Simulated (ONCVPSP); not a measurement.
# Cobalt: generating and testing an ONCV potential

Aim: build the potential from the settings below, then test how well it stands in for the atom: other configurations, scattering, ghost states and the plane-wave cutoff that it needs.

Program: ONCVPSP 4.0.1.1 (patched build). Reference atom: LDA (Perdew-Wang 92), scalar-relativistic, spherical and spin-unpolarised. All values are calculated.

### Step 1. The atom and the settings

Typed settings, in words:

* element: cobalt (Co, Z = 27)
* type: optimised norm-conserving Vanderbilt (ONCV)
* frozen core: [Ne]
* valence charge: 17
* reference configuration: 3s2 3p6 3d7 4s2
* partial waves: 3s+4s: rc 1.55 bohr, ncon 4, nbas 9, qcut 9.4 1/bohr, 2 projectors; 3p: rc 0.95 bohr, ncon 3, nbas 7, qcut 15.1 1/bohr, 2 projectors, debl 2.9 Ha; 3d: rc 1.50 bohr, ncon 4, nbas 8, qcut 11.6 1/bohr, 2 projectors, debl 2.1 Ha
* local potential: polynomial inside 0.75 bohr (lpopt 5, dvloc0 0 Ha)
* core correction: Teter function fitted to the true core (icmod 2), fcfact 0.65

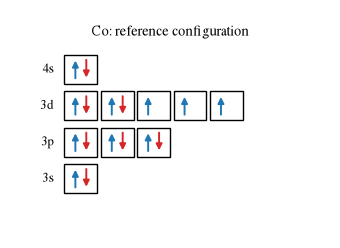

The outer shells as boxes. The arrows follow Hund's rule for the drawing; the calculation itself is spin-unpolarised.

The nodes and maxima of the atom's own shells, from an earlier all-electron run, set the scale for the radii.

All-electron outer shells of the reference configuration (LDA (PZ), scalar-relativistic, ld1.x):

| shell | level (eV) | outermost node (bohr) | outermost maximum (bohr) |
| --- | --- | --- | --- |
| 2p | -769.46 | – | 0.17 |
| 3s | -101.87 | 0.31 | 0.67 |
| 3p | -65.51 | 0.28 | 0.68 |
| 3d | -8.46 | – | 0.66 |
| 4s | -5.68 | 0.96 | 2.29 |
| 4p | -1.39 | 1.05 | 3.21 |

### Step 2. Generation

Co.dat reads:

```
# ATOM AND REFERENCE CONFIGURATION
# atsym  z   nc   nv     iexc    psfile
  Co 27.00    3    4  -001012      upf
#
#   n    l    f
    1    0    2.00
    2    0    2.00
    2    1    6.00
    3    0    2.00
    3    1    6.00
    3    2    7.00
    4    0    2.00
#
# PSEUDOPOTENTIAL AND OPTIMIZATION
# lmax
    2
#
#   l,   rc,      ep,       ncon, nbas, qcut
    0    1.55    0.00    4    9    9.40
    1    0.95    0.00    3    7   15.10
    2    1.50    0.00    4    8   11.60
#
# LOCAL POTENTIAL
# lloc, lpopt,  rc(5),   dvloc0
    4    5    0.75    0.00
#
# VANDERBILT-KLEINMAN-BYLANDER PROJECTORs
# l, nproj, debl
    0    2    1.80
    1    2    2.90
    2    2    2.10
#
# MODEL CORE CHARGE
# icmod, fcfact, rcfact
    2    0.65    0.65
#
# LOG DERIVATIVE ANALYSIS
# epsh1, epsh2, depsh
   -5.00    5.00    0.04
#
# OUTPUT GRID
# rlmax, drl
    6.00    0.01
#
# TEST CONFIGURATIONS
# ncnf
    4
# nvcnf
#   n    l    f
    4
    3    0    2.00
    3    1    6.00
    3    2    7.00
    4    0    1.00
#
    4
    3    0    2.00
    3    1    6.00
    3    2    7.00
    4    0    0.00
#
    4
    3    0    2.00
    3    1    6.00
    3    2    6.00
    4    0    0.00
#
    4
    3    0    2.00
    3    1    6.00
    3    2    7.50
    4    0    1.50
#
```

Started as:

```sh
oncvpsp.x < Co.dat > Co.out
```

What the program wrote to Co.out (without the consistency checks and plot data):

```text
ONCVPSP  (Optimized Norm-Conservinng Vanderbilt PSeudopotential)
scalar-relativistic version 4.0.1.1, modified

#   n    l    f        energy (Ha)
    1    0    2.00    -2.7843962E+02
    2    0    2.00    -3.2967196E+01
    2    1    6.00    -2.8276502E+01
    3    0    2.00    -3.7437557E+00
    3    1    6.00    -2.4076513E+00
    3    2    7.00    -3.1094340E-01
    4    0    2.00    -2.0850416E-01

Reference configufation results
  iterations    30
  all-electron total energy (Ha)   -1.39077762D+03

Begin loop to  construct optimized pseudo wave functions
and semi-local pseudopoentials for all angular momenta

Calculating optimized projector #   1

 for l=   0

    Fraction of norm inside rc  0.983661
    Optimizing pswf for qcut=   9.39 a_B^-1,  ecut=  44.13 Ha
    Residual kinetic energy error=  1.24D-08 Ha

    Energy error per electron        Cutoff
         Ha          eV             Ha
         0.01000     0.27211       10.30
         0.00100     0.02721       14.18
         0.00010     0.00272       27.07
         0.00001     0.00027       33.08

Calculating optimized projector #   2

 for l=   0

    Fraction of norm inside rc  0.082173
    Optimizing pswf for qcut=   9.39 a_B^-1,  ecut=  44.13 Ha
    Residual kinetic energy error=  6.02D-08 Ha

    Energy error per electron        Cutoff
         Ha          eV             Ha
         0.01000     0.27211        7.60
         0.00100     0.02721       11.96
         0.00010     0.00272       27.43
         0.00001     0.00027       34.07

   Wellstate for l =  1  n =  4
     eigenvalue =   0.4923
     asymptotic potential =   0.9923
     half-point radius =  2.4833

Calculating optimized projector #   1

 for l=   1

    Fraction of norm inside rc  0.702477
    Optimizing pswf for qcut=  15.08 a_B^-1,  ecut= 113.69 Ha
    Residual kinetic energy error=  1.74D-07 Ha

    Energy error per electron        Cutoff
         Ha          eV             Ha
         0.01000     0.27211       27.82
         0.00100     0.02721       61.40
         0.00010     0.00272       80.11
         0.00001     0.00027       93.79

Calculating optimized projector #   2

 for l=   1

    Fraction of norm inside rc  0.061590
    Optimizing pswf for qcut=  15.08 a_B^-1,  ecut= 113.69 Ha
    Residual kinetic energy error=  3.48D-08 Ha

    Energy error per electron        Cutoff
         Ha          eV             Ha
         0.01000     0.27211       23.04
         0.00100     0.02721       32.25
         0.00010     0.00272       70.03
         0.00001     0.00027       87.08

   Wellstate for l =  2  n =  5
     eigenvalue =   1.7891
     asymptotic potential =   2.2891
     half-point radius =  3.7826

Calculating optimized projector #   1

 for l=   2

    Fraction of norm inside rc  0.808616
    Optimizing pswf for qcut=  11.60 a_B^-1,  ecut=  67.27 Ha
    Residual kinetic energy error=  2.92D-07 Ha

    Energy error per electron        Cutoff
         Ha          eV             Ha
         0.01000     0.27211       40.89
         0.00100     0.02721       48.69
         0.00010     0.00272       55.08
         0.00001     0.00027       60.01

Calculating optimized projector #   2

 for l=   2

    Fraction of norm inside rc  0.088128
    Optimizing pswf for qcut=  11.60 a_B^-1,  ecut=  67.27 Ha
    Residual kinetic energy error=  8.51D-07 Ha

    Energy error per electron        Cutoff
         Ha          eV             Ha
         0.01000     0.27211       39.38
         0.00100     0.02721       48.90
         0.00010     0.00272       56.21
         0.00001     0.00027       61.85

Construct Vanderbilt / Kleinmman-Bylander projectors

B matrix Hermiticity error, ll=   0
   1   2    3.5511E-04

  Orthonormal projector coefficients  1.5812E+01  2.1703E+00

B matrix Hermiticity error, ll=   1
   1   2    4.1946E-04

  Orthonormal projector coefficients  1.1029E+01  1.5819E+00

B matrix Hermiticity error, ll=   2
   1   2   -1.8444E-04

  Orthonormal projector coefficients -4.6560E+00 -3.2026E+00

Model core correction analysis
  based on d2Exc/dn_idn_j

d2excae - all-electron derivatives

   -4.107385D-02   -3.845233D-02   -2.861423D-02   -2.256205D-03
   -3.845246D-02   -3.691757D-02   -2.807821D-02   -2.740832D-03
   -2.861455D-02   -2.807842D-02   -2.542895D-02   -7.106564D-03
   -2.256203D-03   -2.740763D-03   -7.105186D-03   -2.904129D-02

d2excps - pseudofunction derivatives with no core correction

   -5.251245D-02   -4.223741D-02   -2.970653D-02   -3.137841D-03
   -4.223826D-02   -4.019020D-02   -3.103947D-02   -2.972955D-03
   -2.970692D-02   -3.103968D-02   -2.768648D-02   -7.030340D-03
   -3.138111D-03   -2.972898D-03   -7.028963D-03   -2.909943D-02

rms 2nd derivative error    3.508113E-03

amplitude prefactor, scale prefactor
   13.8224    1.1440

d2excps - pseudofunction derivatives with core correction

   -3.875246D-02   -3.681756D-02   -2.790530D-02   -2.261090D-03
   -3.681753D-02   -3.732200D-02   -2.992946D-02   -2.639322D-03
   -2.790541D-02   -2.992961D-02   -2.721295D-02   -6.922579D-03
   -2.261080D-03   -2.639249D-03   -6.921200D-03   -2.904334D-02

rms 2nd derivative error    1.173361E-03

Pseudoatom total energy -143.707677

Diagnostic tests using Vanderbilt-Kleinman-Bylander pseudopotentials
  1 or more projectors used as specified by nproj input data

   l    rcore       rmatch      e in        delta e   norm test  slope test

   0   1.5515998   1.5987097  -3.7437557   0.0000040   1.0002085   1.0001811
   0   1.5515998   1.5987097  -0.2085042   0.0000021   1.0000237   1.0000176

   1   0.9500474   0.9788929  -2.4076513  -0.0000328   1.0001808   1.0002300
   1   0.9500474   0.9788929   0.4923487   0.0000295   1.0004312   1.0004312

   2   1.5058780   1.5515998  -0.3109434  -0.0000027   1.0001026   1.0001120
   2   1.5058780   1.5515998   1.7890566   0.0000355   1.0001943   1.0001943

 Testing for bound ghosts
   n   l    E NL Schr. Eq   E Basis Diag.   E Cutoff

   1   0       -3.743752       -3.743751    146.00
   2   0       -0.208502       -0.150716    146.00

   2   1       -2.407684       -2.406250    246.27

   3   2       -0.310946       -0.309059    152.04

 Testing for highly-localized positive-energy ghosts
       l    <radius>/rc     E Basis Diag.   E Cutoff

Test configuration 0

   n   l     f        eae           eps        diff
   1   0  2.0000 -278.43961764
   2   0  2.0000  -32.96719592
   2   1  6.0000  -28.27650171
   3   0  2.0000   -3.74375572   -3.74375169    4.03D-06
   3   1  6.0000   -2.40765133   -2.40768418   -3.28D-05
   3   2  7.0000   -0.31094340   -0.31094610   -2.70D-06
   4   0  2.0000   -0.20850416   -0.20850206    2.09D-06

    Total energies and differences
      AE_ref= -1.39077762D+03  AE_tst= -1.39077762D+03  dif=  0.00D+00
      PS_ref= -1.43707677D+02  PS_tst= -1.43707677D+02  dif=  7.39D-13
      PSP excitation error= -7.39D-13

Test configuration 1

   n   l     f        eae           eps        diff
   1   0  2.0000 -278.76873356
   2   0  2.0000  -33.28926021
   2   1  6.0000  -28.59917884
   3   0  2.0000   -4.07085381   -4.07140781   -5.54D-04
   3   1  6.0000   -2.73511712   -2.73528387   -1.67D-04
   3   2  7.0000   -0.63530746   -0.63570276   -3.95D-04
   4   0  1.0000   -0.48042691   -0.48034157    8.53D-05

    Total energies and differences
      AE_ref= -1.39077762D+03  AE_tst= -1.39043626D+03  dif=  3.41D-01
      PS_ref= -1.43707677D+02  PS_tst= -1.43366326D+02  dif=  3.41D-01
      PSP excitation error=  6.44D-06

Test configuration 2

   n   l     f        eae           eps        diff
   1   0  2.0000 -279.15070235
   2   0  2.0000  -33.66025973
   2   1  6.0000  -28.97112778
   3   0  2.0000   -4.44798890   -4.44977087   -1.78D-03
   3   1  6.0000   -3.11245936   -3.11305049   -5.91D-04
   3   2  7.0000   -1.00676468   -1.00784780   -1.08D-03

    Total energies and differences
      AE_ref= -1.39077762D+03  AE_tst= -1.38980865D+03  dif=  9.69D-01
      PS_ref= -1.43707677D+02  PS_tst= -1.42738808D+02  dif=  9.69D-01
      PSP excitation error=  1.01D-04

Test configuration 3

   n   l     f        eae           eps        diff
   1   0  2.0000 -279.88273275
   2   0  2.0000  -34.41401654
   2   1  6.0000  -29.72276643
   3   0  2.0000   -5.15475253   -5.15755762   -2.81D-03
   3   1  6.0000   -3.81085402   -3.81110336   -2.49D-04
   3   2  6.0000   -1.67140736   -1.66828725    3.12D-03

    Total energies and differences
      AE_ref= -1.39077762D+03  AE_tst= -1.38847857D+03  dif=  2.30D+00
      PS_ref= -1.43707677D+02  PS_tst= -1.41409108D+02  dif=  2.30D+00
      PSP excitation error=  4.82D-04

Test configuration 4

   n   l     f        eae           eps        diff
   1   0  2.0000 -278.34475435
   2   0  2.0000  -32.86055961
   2   1  6.0000  -28.17104747
   3   0  2.0000   -3.64890839   -3.64900144   -9.31D-05
   3   1  6.0000   -2.31541044   -2.31519701    2.13D-04
   3   2  7.5000   -0.23170755   -0.23221545   -5.08D-04
   4   0  1.5000   -0.18772930   -0.18753153    1.98D-04

    Total energies and differences
      AE_ref= -1.39077762D+03  AE_tst= -1.39081380D+03  dif= -3.62D-02
      PS_ref= -1.43707677D+02  PS_tst= -1.43744049D+02  dif= -3.64D-02
      PSP excitation error=  1.93D-04
```

Wall time 5.2 s (1 thread of Neoverse-N1, shared host).

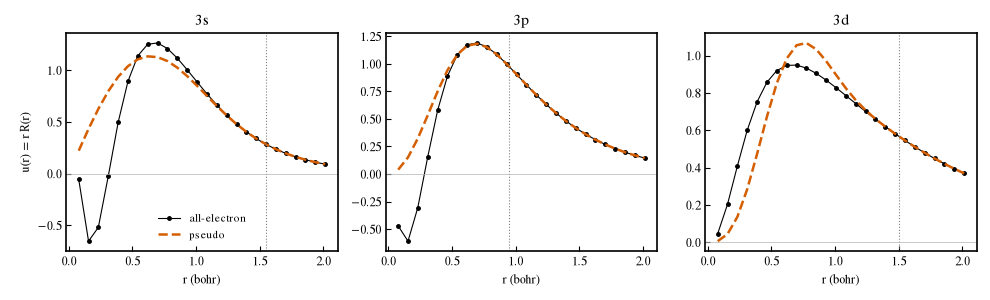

Bound waves of the atom and their pseudo partners (3s, 3p, 3d), with the matching radii dotted. The curves join 26 sampled radii, too few to resolve the innermost nodes.

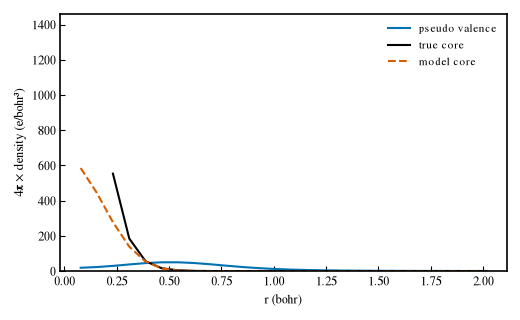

Valence density, true core and model core. The true core is left out near the nucleus, where the program caps it.

### Step 3. The configuration tests of the same run

The tests as a table, with energies relative to 3s2 3p6 3d7 4s2.

```csv
valence configuration,charge,ΔE all-electron (eV),error AE − PS (meV)
3s2 3p6 3d7 4s1,+1,9.289,+0.2
3s2 3p6 3d7 4s0,+2,26.367,+2.7
3s2 3p6 3d6 4s0,+3,62.560,+13
3s2 3p6 3d7.5 4s1.5,0,-0.984,+5.3
```

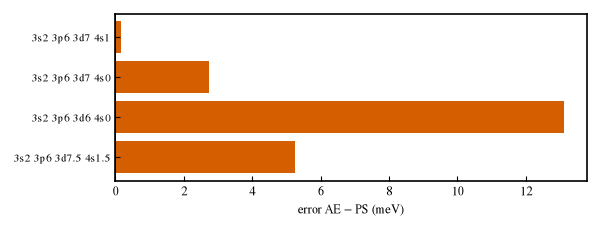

Error of the potential in each test configuration.

### Step 4. Scattering by logarithmic derivatives

Taken from the files of the generation run. The phase is arctan(r·R′/R) of the radial function R, unwrapped, with energies in Ha. A pole is an energy at which the radial function vanishes at the test radius. The pseudo phase is shifted by a multiple of π to meet the all-electron one at the reference energy. Levels narrower than the energy grid can be missing from the poles. The last column is the largest difference on the grid between −0.5 and +0.5 Ha.

```tsv
channel	radius (bohr)	reference (Ha)	poles AE	poles PS	window around the reference with phases within 0.05 rad (Ha)	largest difference near zero (rad)
s	1.57	-0.21	-3.56	-3.56	the whole range	0.000
p	0.96	-2.41	1.13	1.13	the whole range	0.000
d	1.52	-0.31	0.23	0.23	the whole range	0.000
```

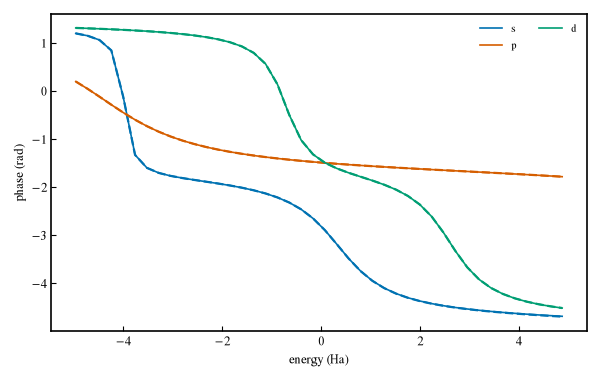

Phases by channel: all-electron solid, pseudo dashed.

### Step 5. Plane-wave cutoff and ghosts

Read off the output, the cutoffs (Ha) at which the residual kinetic energy of the hardest occupied pseudo-wave falls to 1 and 0.1 mHa per electron: 61 Ha and 80 Ha.

The program's own ghost test: no bound ghost flagged; no localised positive-energy state flagged.

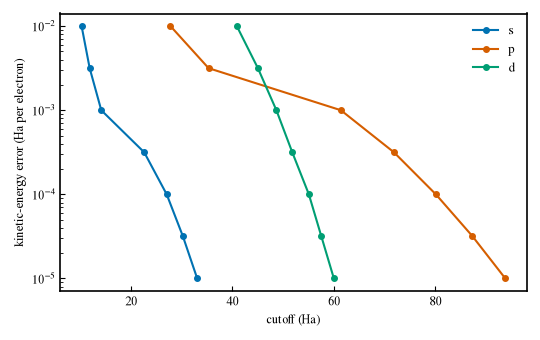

Convergence profile of the first projector's wave in each channel.

### Step 6. Summary of results

| quantity | value |
| --- | --- |
| cutoffs for 1 and 0.1 mHa per electron, occupied waves | 61 Ha and 80 Ha |
| bound ghosts | none found |
| GHOST(+) flags | none at low energy |
| largest test error (AE − PS) | +13 meV, for 3s2 3p6 3d6 4s0 |
| largest phase difference near zero energy, channels read | 0.000 rad |
| rms error of d²Exc/dn², without and with the model core | 3.51 and 1.17 mHa |

**Reading.** By total energies transferability is good: the largest error is 13 meV on 62.6 eV, for 3s2 3p6 3d6 4s0. The potential is hard: the looser tolerance needs 61 Ha. At the looser tolerance the 3p wave is the slowest; 3d needs 49 Ha. It is free of bound ghosts as far as tested. Near zero energy the phases of the channels with partial waves agree within 0.001 rad.
